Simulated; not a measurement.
## ZrH3Cl3O2: nudged elastic band

The run: nudged elastic band of ZrH3Cl3O2. Method and program: RKS B3LYP/def2-SVP.

One setting was made poor on purpose. It belongs to a series of runs on one base structure; here: band between the two ends. Figures and captions count atoms from 1; the log counts them from 0 in places.

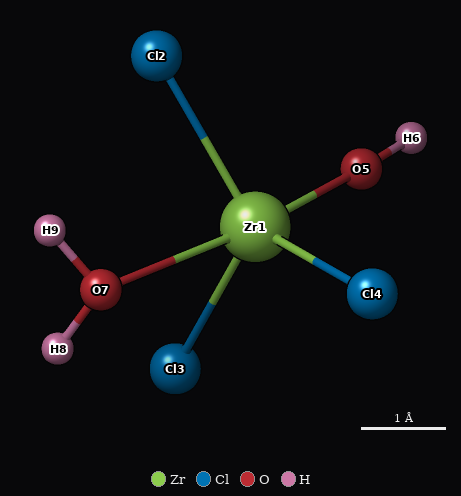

The starting structure (ball-and-stick view, seen at a tilt; atoms are numbered from 1 in the order of the input). Sticks mark near contacts.

Input file:
```yaml
crystal:
  periodic: [false, false, false]
  atoms:
    - { symbol: Zr, position_ang: [-0.037178, 0.070684, 0.262071] }
    - { symbol: Cl, position_ang: [-0.387667, -0.153871, 2.637562] }
    - { symbol: Cl, position_ang: [2.113368, -0.366653, -0.733896] }
    - { symbol: Cl, position_ang: [-1.325732, 1.745328, -0.814652] }
    - { symbol: O, position_ang: [-0.92896, -1.505138, -0.295377] }
    - { symbol: H, position_ang: [-1.342104, -2.336407, -0.542293] }
    - { symbol: O, position_ang: [1.300282, 1.828457, 1.154] }
    - { symbol: H, position_ang: [2.223139, 1.816016, 0.854627] }
    - { symbol: H, position_ang: [1.301651, 1.859785, 2.12396] }
basis:
  gaussian: { orbitals: def2-SVP }
hamiltonian:
  xc: b3lyp
neb:
  order_check: false
  images: 5
  f_tol: 0.05
  max_iterations: 60
  initial_path: linear
  final_atoms:
    - { symbol: Zr, position_ang: [0.39859066, 0.33513829, -0.49113445] }
    - { symbol: Cl, position_ang: [-0.77389216, 0.65200852, 3.28512091] }
    - { symbol: Cl, position_ang: [1.89402267, -0.03324587, -2.29136572] }
    - { symbol: Cl, position_ang: [-1.2464501, 1.91408174, -1.13850194] }
    - { symbol: O, position_ang: [-0.40753428, -1.31302541, 0.0007768] }
    - { symbol: H, position_ang: [-0.84148113, -2.05016825, 0.43851998] }
    - { symbol: O, position_ang: [1.4171038, 1.0554464, 1.0053996] }
    - { symbol: H, position_ang: [2.22496918, 1.48044741, 1.31532596] }
    - { symbol: H, position_ang: [0.25147037, 0.91751817, 2.52186086] }
```

Launch command:
```bash
dft run input.yaml --threads 4 --pin off --max-ram 5120MiB --backend cpu --events-out ev --progress --plain --runs-dir out
```

The program's output:
```
Engine: dft, aarch64-unknown-linux-gnu
Functional definition: B3LYP
  parameter a0 = 0.2
  parameter ax = 0.72
  parameter ac = 0.81
  exchange = (1 - a0 - ax)*slater_x + ax*b88_x + a0*exact_x
  correlation = (1 - ac)*vwn_rpa_c + ac*lyp_c
1311 factors; integrals over basis functions are off by at most 4.5e-4 eV
mean field evaluation 1: about -42977.8743 eV, gradient 7.2e1 eV
mean field evaluation 2: about -42905.4957 eV, gradient 2.0e2 eV
mean field evaluation 4: about -42986.8510 eV, gradient 1.4e1 eV
mean field evaluation 8: about -42987.2708 eV, gradient 5.0e-1 eV
mean field evaluation 16: about -42987.2715 eV, gradient 4.4e-5 eV
mean field -42987.27146111 eV, -1579.7530883766 hartree, gradient 4.4e-5 eV, S^2 0.000000; 0 other end points of the search recorded, 0 dependent functions left out
the calculation of the forces begins
reference -42987.27182327 eV, -1579.7531016859 hartree; 41, 41 occupied and 87, 87 virtual orbitals, 1311 factors
1313 factors; integrals over basis functions are off by at most 1.0e-3 eV
mean field evaluation 32: about -42986.4547 eV, gradient 7.7e-5 eV
mean field -42986.45465382 eV, -1579.7230712625 hartree, gradient 1.8e-5 eV, S^2 0.000000; 0 other end points of the search recorded, 0 dependent functions left out
[... from here on the field's lines of each further geometry are left out, up to the last ...]
NEB iter   1: max|band force component| = 5.745e0 eV/Å  barrier→ = 2.2688 eV  barrier← = 1.4520 eV  Δτ_max = 0.2000 Å  (201 SCF iters)
NEB iter   2: max|band force component| = 2.211e0 eV/Å  barrier→ = 1.0441 eV  barrier← = 0.2273 eV  Δτ_max = 0.2000 Å  (170 SCF iters)
NEB iter   3: max|band force component| = 1.580e0 eV/Å  barrier→ = 1.0245 eV  barrier← = 0.2077 eV  Δτ_max = 0.1404 Å  (158 SCF iters)
NEB iter   4: max|band force component| = 8.867e-1 eV/Å  barrier→ = 0.9848 eV  barrier← = 0.1680 eV  Δτ_max = 0.1969 Å  (160 SCF iters)
NEB iter   5: max|band force component| = 1.839e0 eV/Å  barrier→ = 0.9679 eV  barrier← = 0.1511 eV  Δτ_max = 0.1000 Å  (166 SCF iters)
NEB iter   6: max|band force component| = 2.877e-1 eV/Å  barrier→ = 0.9535 eV  barrier← = 0.1367 eV  CI = image 4  Δτ_max = 0.1872 Å  (157 SCF iters)
NEB iter   7: max|band force component| = 4.266e-1 eV/Å  barrier→ = 0.9373 eV  barrier← = 0.1205 eV  CI = image 4  Δτ_max = 0.0948 Å  (158 SCF iters)
NEB iter   8: max|band force component| = 1.525e-1 eV/Å  barrier→ = 0.9320 eV  barrier← = 0.1152 eV  CI = image 4  Δτ_max = 0.1290 Å  (161 SCF iters)
NEB iter   9: max|band force component| = 4.150e-1 eV/Å  barrier→ = 0.9307 eV  barrier← = 0.1139 eV  CI = image 4  Δτ_max = 0.0659 Å  (160 SCF iters)
NEB iter  10: max|band force component| = 1.208e-1 eV/Å  barrier→ = 0.9299 eV  barrier← = 0.1131 eV  CI = image 4  Δτ_max = 0.1326 Å  (162 SCF iters)
NEB iter  11: max|band force component| = 6.352e-1 eV/Å  barrier→ = 0.9293 eV  barrier← = 0.1125 eV  CI = image 4  Δτ_max = 0.0646 Å  (163 SCF iters)
NEB iter  12: max|band force component| = 1.132e-1 eV/Å  barrier→ = 0.9289 eV  barrier← = 0.1121 eV  CI = image 4  Δτ_max = 0.0758 Å  (164 SCF iters)
NEB iter  13: max|band force component| = 6.891e-2 eV/Å  barrier→ = 0.9288 eV  barrier← = 0.1120 eV  CI = image 4  Δτ_max = 0.0301 Å  (157 SCF iters)
NEB iter  14: max|band force component| = 5.446e-2 eV/Å  barrier→ = 0.9288 eV  barrier← = 0.1120 eV  CI = image 4  Δτ_max = 0.0140 Å  (151 SCF iters)
NEB iter  15: max|band force component| = 5.673e-2 eV/Å  barrier→ = 0.9288 eV  barrier← = 0.1120 eV  CI = image 4  Δτ_max = 0.0070 Å  (135 SCF iters)
the calculation of the forces begins
reference -42986.43238842 eV, -1579.7222530241 hartree; 41, 41 occupied and 87, 87 virtual orbitals, 1313 factors
1313 factors; integrals over basis functions are off by at most 1.1e-3 eV
mean field -42986.34270583 eV, -1579.7189572498 hartree, gradient 9.4e-6 eV, S^2 0.000000; 1 other end points of the search recorded, 0 dependent functions left out
the calculation of the forces begins
reference -42986.34306509 eV, -1579.7189704522 hartree; 41, 41 occupied and 87, 87 virtual orbitals, 1313 factors
NEB iter  16: max|band force component| = 3.652e-2 eV/Å  barrier→ = 0.9288 eV  barrier← = 0.1119 eV  CI = image 4  Δτ_max = 0.0000 Å  (288 SCF iters)
```

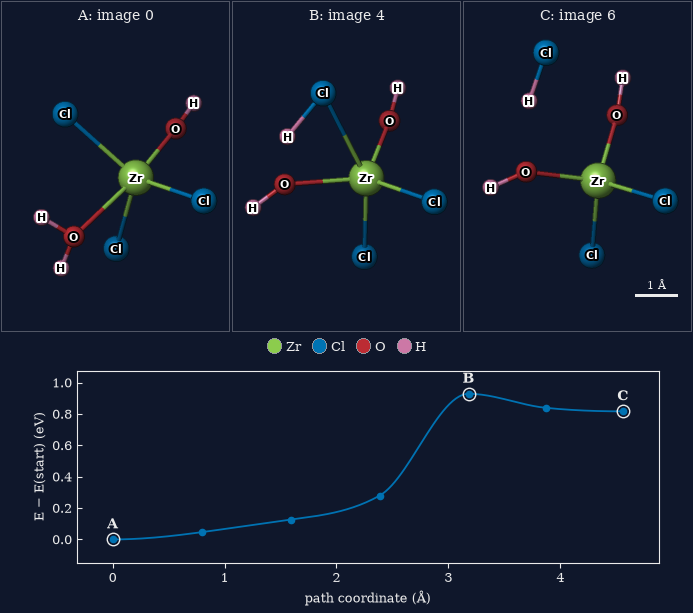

Images of the last band (counted from 0; ball-and-stick, seen at a tilt) above the energy along the path; the line is a cubic interpolation that uses the forces. The highest image is number 4, 0.929 eV above the start and 0.112 eV above the end (the climbing image); the end lies 0.817 eV above the start. The path is 4.56 Å long. The band converged in 16 iterations.

```
Total energy: -42986.34306509 eV, -1579.7189704522 hartree
Atom 0 at     0.204643     0.370328    -0.128727 Å, force    -0.001277    -0.001429    -0.001417 eV/Å
Atom 1 at    -0.915898     0.799897     2.512309 Å, force    -0.000433     0.000685    -0.000979 eV/Å
Atom 2 at     1.882637     0.226871    -1.797809 Å, force     0.000414     0.000283    -0.000283 eV/Å
Atom 3 at    -1.349060     1.896342    -1.058717 Å, force    -0.000222    -0.000072    -0.000449 eV/Å
Atom 4 at    -0.460686    -1.403754    -0.044985 Å, force    -0.000526     0.001532     0.004406 eV/Å
Atom 5 at    -0.825246    -2.273958     0.136717 Å, force     0.000819    -0.000601    -0.003059 eV/Å
Atom 6 at     1.482736     1.046657     1.326045 Å, force    -0.000285     0.000768     0.002474 eV/Å
Atom 7 at     2.424472     1.238900     1.419135 Å, force     0.000487    -0.000497    -0.001622 eV/Å
Atom 8 at     0.473201     1.056918     2.282035 Å, force     0.001023    -0.000669     0.000928 eV/Å
Dipole moment:     0.359945    -0.388778     0.440291 e Å
this run last wrote the band of iteration 16 to [file]
```

The last band as extended XYZ (Å, eV, eV/Å):
```
9
Properties=species:S:1:pos:R:3:forces:R:3 image=0 energy=-42987.27146
Zr   -0.0372    0.0707    0.2621   -0.0047  -0.0062  -0.0018
Cl   -0.3877   -0.1539    2.6376   -0.0034  -0.0024   0.0000
Cl    2.1134   -0.3667   -0.7339    0.0005  -0.0027  -0.0025
Cl   -1.3257    1.7453   -0.8147   -0.0026   0.0022   0.0012
O    -0.9290   -1.5051   -0.2954    0.0047   0.0047   0.0023
H    -1.3421   -2.3364   -0.5423    0.0018   0.0006   0.0004
O     1.3003    1.8285    1.1540   -0.0019   0.0019  -0.0022
H     2.2231    1.8160    0.8546    0.0075  -0.0019  -0.0019
H     1.3017    1.8598    2.1240   -0.0020   0.0039   0.0044
9
Properties=species:S:1:pos:R:3:forces:R:3 image=1 energy=-42987.22517
Zr   -0.0873    0.1855    0.1856   -0.0183  -0.0092   0.0383
Cl   -0.6811    0.0958    2.5410    0.0213  -0.0407   0.0122
Cl    1.9962   -0.1196   -1.0139    0.0265  -0.0296   0.0373
Cl   -1.4182    1.7970   -0.9171    0.0187   0.0025   0.0126
O    -0.8497   -1.4901   -0.2596   -0.0208   0.0075  -0.0198
H    -1.1233   -2.4084   -0.3291   -0.0169  -0.0013  -0.0242
O     1.4018    1.6500    1.2483    0.0009   0.0238  -0.0086
H     2.3306    1.5933    0.9724   -0.0002   0.0265  -0.0188
H     1.3478    1.6548    2.2184   -0.0111   0.0204  -0.0291
9
Properties=species:S:1:pos:R:3:forces:R:3 image=2 energy=-42987.14531
Zr   -0.1028    0.2735    0.1085   -0.0072  -0.0070   0.0187
Cl   -0.9438    0.4051    2.4056   -0.0010  -0.0355   0.0100
Cl    1.9122    0.1594   -1.2449    0.0198  -0.0205   0.0421
Cl   -1.4876    1.7831   -1.0649    0.0062  -0.0043   0.0014
O    -0.7181   -1.4896   -0.2023   -0.0235  -0.0004  -0.0014
H    -0.9985   -2.4044   -0.1167   -0.0191  -0.0082  -0.0414
O     1.4885    1.3843    1.3416   -0.0084   0.0273  -0.0128
H     2.4320    1.4066    1.1195    0.0000   0.0121  -0.0279
H     1.3349    1.4403    2.2995    0.0331   0.0366   0.0114
9
Properties=species:S:1:pos:R:3:forces:R:3 image=3 energy=-42986.99225
Zr   -0.0372    0.3470   -0.0126   -0.1388   0.0054   0.0893
Cl   -1.0076    0.6915    2.2955   -0.0935  -0.0771  -0.1507
Cl    1.8385    0.2964   -1.5334   -0.0008   0.0530   0.1921
Cl   -1.4756    1.8307   -1.1514   -0.0660  -0.0321  -0.0733
O    -0.5591   -1.4669   -0.1088   -0.0645  -0.0435  -0.0402
H    -0.8922   -2.3364    0.1269   -0.0461  -0.0445  -0.0457
O     1.5203    1.1398    1.3800    0.0106   0.0377   0.0144
H     2.4796    1.2560    1.4033    0.0393   0.0083   0.0237
H     1.0500    1.2001    2.2466    0.3598   0.0928  -0.0097
9
Properties=species:S:1:pos:R:3:forces:R:3 image=4 energy=-42986.34271
Zr    0.2046    0.3703   -0.1287   -0.0013  -0.0014  -0.0014
Cl   -0.9159    0.7999    2.5123   -0.0004   0.0007  -0.0010
Cl    1.8826    0.2269   -1.7978    0.0004   0.0003  -0.0003
Cl   -1.3491    1.8963   -1.0587   -0.0002  -0.0001  -0.0004
O    -0.4607   -1.4038   -0.0450   -0.0005   0.0015   0.0044
H    -0.8252   -2.2740    0.1367    0.0008  -0.0006  -0.0031
O     1.4827    1.0467    1.3260   -0.0003   0.0008   0.0025
H     2.4245    1.2389    1.4191    0.0005  -0.0005  -0.0016
H     0.4732    1.0569    2.2820    0.0010  -0.0007   0.0009
9
Properties=species:S:1:pos:R:3:forces:R:3 image=5 energy=-42986.43203
Zr    0.3925    0.3714   -0.3291    0.0202  -0.0019  -0.0217
Cl   -1.0916    0.7502    2.8219   -0.0218  -0.0023   0.0452
Cl    1.9869    0.2047   -2.0660    0.0083  -0.0106  -0.0374
Cl   -1.2483    1.9335   -1.0321    0.0134   0.0062   0.0052
O    -0.3273   -1.3710   -0.0812    0.0118   0.0085   0.0047
H    -0.7295   -2.2023    0.1843    0.0034   0.0103   0.0102
O     1.4472    1.0133    1.1994    0.0046  -0.0074  -0.0289
H     2.3364    1.2613    1.4781   -0.0092   0.0027   0.0011
H     0.1505    0.9971    2.4708   -0.0308  -0.0053   0.0216
9
Properties=species:S:1:pos:R:3:forces:R:3 image=6 energy=-42986.45465
Zr    0.5066    0.3846   -0.4757   -0.0001  -0.0046  -0.0065
Cl   -1.0725    0.5011    3.1613   -0.0102  -0.0008   0.0052
Cl    2.1948    0.1272   -2.1178   -0.0085   0.0048   0.0068
Cl   -1.0923    1.9660   -1.2248    0.0026  -0.0022  -0.0007
O    -0.3126   -1.2980   -0.1505    0.0113   0.0116  -0.0131
H    -0.7755   -2.0622    0.2032   -0.0129  -0.0149   0.0113
O     1.3423    1.0487    1.1541    0.0199   0.0120  -0.0002
H     2.1029    1.4714    1.5692   -0.0150  -0.0073   0.0039
H     0.0232    0.8194    2.5270    0.0129   0.0014  -0.0068
```

Results in brief:

| quantity | value |
| --- | --- |
| outcome | converged |
| highest image above the start | 0.929 eV |
| highest image above the end | 0.112 eV |
| hardware | 4 threads of Arm Neoverse V1, 24 GiB of memory available, shared host |
| wall time | 4.1 min (CPU time 16 min) |
| peak memory | 0.37 GiB |

Remarks:

A deliberately poor setting: straight start. Whether the highest image is a saddle point, and of what order, was not checked.
